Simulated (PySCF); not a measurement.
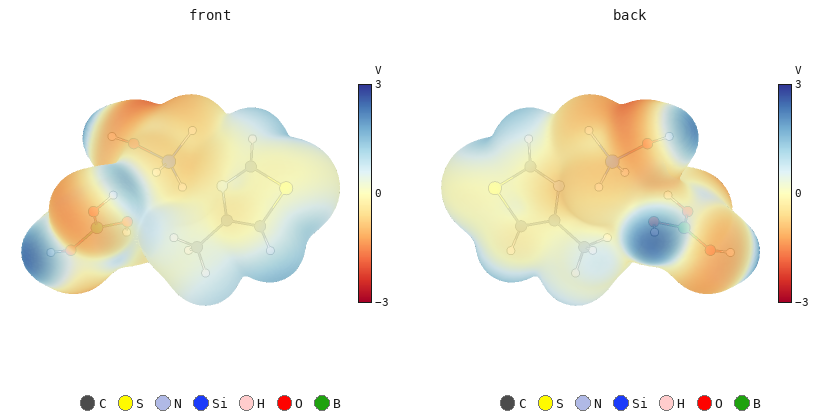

*C$_{4}$H$_{5}$NS···H$_{4}$OSi···BH$_{3}$O$_{3}$. The electrostatic potential painted on the density surface at 0.002 e/bohr³, seen from the front and from behind; red is negative and blue positive.*

Geometry: GFN1-xTB.

Level of theory: PBE0-D3(BJ)/def2-SVP, SCF density, gas phase (PySCF 2.14.0).

Input file:

```
{"job": {"kind": "inter", "xc": "PBE0", "basis": "def2-SVP", "disp": "d3bj", "pairs": false}, "charge": 0, "multiplicity": 1, "parts": [{"atoms": "0-14", "charge": 1, "multiplicity": 1}, {"atoms": "15-23", "charge": -1, "multiplicity": 1}]}
C     -0.626488    -0.298272     2.068574
C     -0.587170    -0.526617     0.594046
C     -1.284275    -1.467176    -0.092118
S     -0.942950    -1.382856    -1.774341
C      0.120914    -0.083620    -1.456100
N      0.210526     0.253516    -0.207228
Si     1.620246     2.102063     0.487059
H     -1.330662    -0.981788     2.542538
H      0.363275    -0.451687     2.500358
H     -0.925967     0.728173     2.282514
H     -1.972092    -2.195196     0.302120
H      0.669724     0.409763    -2.241100
H      1.924892     1.977925    -0.927557
H      0.281815     2.594368     0.691936
H      2.148812     0.972278     1.220325
O      0.953666     2.281593     3.123030
B      1.788200     1.922101     4.158506
O      1.614681     2.498776     5.388819
O      2.597435     3.345350     0.897416
O      2.758744     0.989140     3.949432
H      0.356080     3.002085     3.327259
H      2.247302     2.183457     6.037359
H      3.111867     4.051590     1.257606
H      2.796727     0.729352     3.019778
```

Launched as:

```sh
OMP_NUM_THREADS=1 python cluster_run.py task.json out
```

**Where is the surface potential most negative and most positive?**

The most negative region (about −1.6 V) lies over O19, the most positive (about +2.3 V) over H21 and H22. O19 is a likely acceptor of a hydrogen bond.

Run time: the PySCF run behind this (24 atoms in its input) took 2 min of wall time on one thread of Intel Xeon Platinum 8488C, with a peak memory of 0.96 GiB. The host was shared, so the time is rough.
